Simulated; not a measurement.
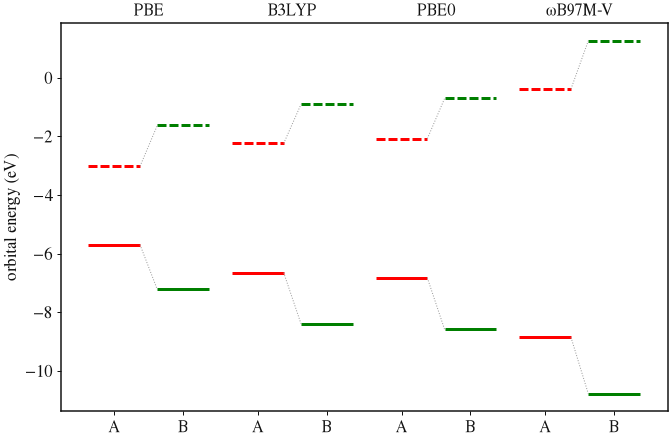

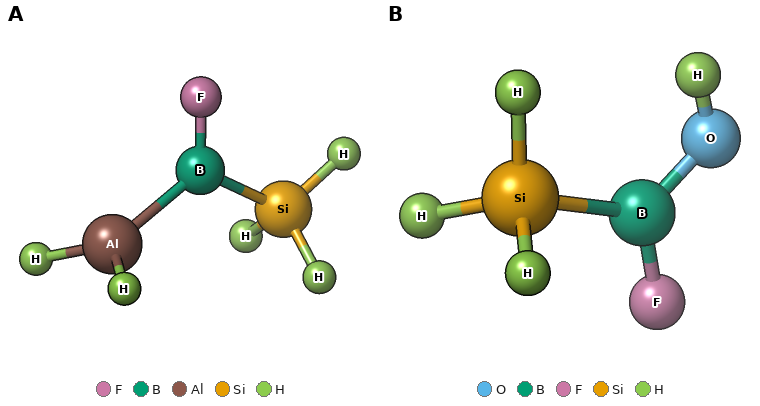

One change: A, AlBSiH₅F (SMILES F[B]([AlH2])[SiH3]), becomes B, BSiH₄OF (SMILES OB(F)[SiH3]). AlH₂ on B is replaced by OH. HOMO (solid) and LUMO (dashed) computed in def2-TZVPP at PBE0-D4/def2-TZVP geometries, both minima by their frequencies, gas phase. Empty levels above zero depend strongly on the basis.

**What does the change do to HOMO and LUMO?**

PBE: the HOMO falls by 1.52 eV, the LUMO rises by 1.39 eV, and the separation goes from 2.68 to 5.60 eV. B3LYP: the HOMO falls by 1.74 eV, the LUMO rises by 1.33 eV, and the separation goes from 4.41 to 7.48 eV. PBE0: the HOMO falls by 1.76 eV, the LUMO rises by 1.37 eV, and the separation goes from 4.75 to 7.88 eV. ωB97M-V: the HOMO falls by 1.92 eV, the LUMO rises by 1.64 eV, and the separation goes from 8.48 to 12.04 eV.

**Do the functionals agree on the effect?**

They agree on the direction for both levels; the HOMO shift lies between −1.92 and −1.52 eV and the LUMO shift between 1.33 and 1.64 eV, while the separations themselves differ by up to 6.4 eV between functionals.
